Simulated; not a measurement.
# Which axis? Three views of CdH₂

CdH₂ (space group P3̄, No. 147); a = 5.103 Å and c = 4.458 Å. Cell and atoms were relaxed with PBEsol.

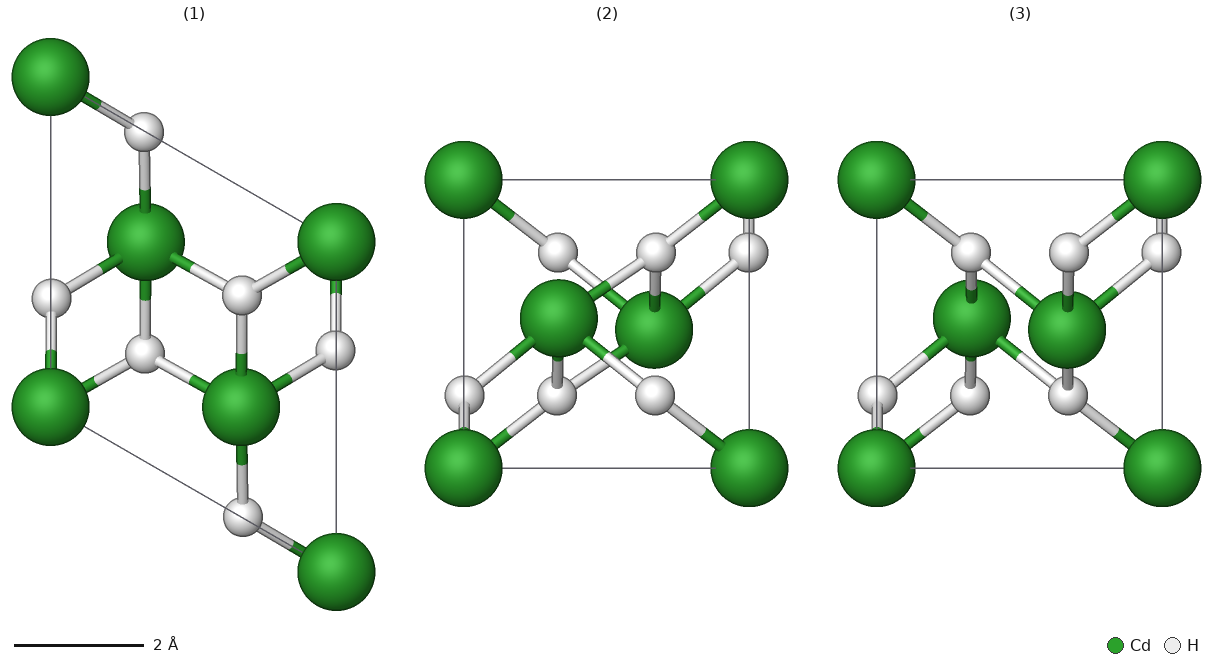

**Which panel looks down c?** Panel (1). Down c the outline of a hexagonal cell is a rhombus with angles of 60° and 120°, 5.10 Å on a side. The other two show rectangles of 4.42 by 4.46 Å, since a and b make an angle of 120° and so one of them is seen foreshortened.

The structure was constructed for the calculation and doesn't come from an experiment.

Run time: 28 s on 4 threads of Intel Xeon 6975P-C (Granite Rapids), shared host (cell relaxation, PBEsol, CdH2, 9 atoms, k-mesh 6×6×6, cutoff 420 eV).
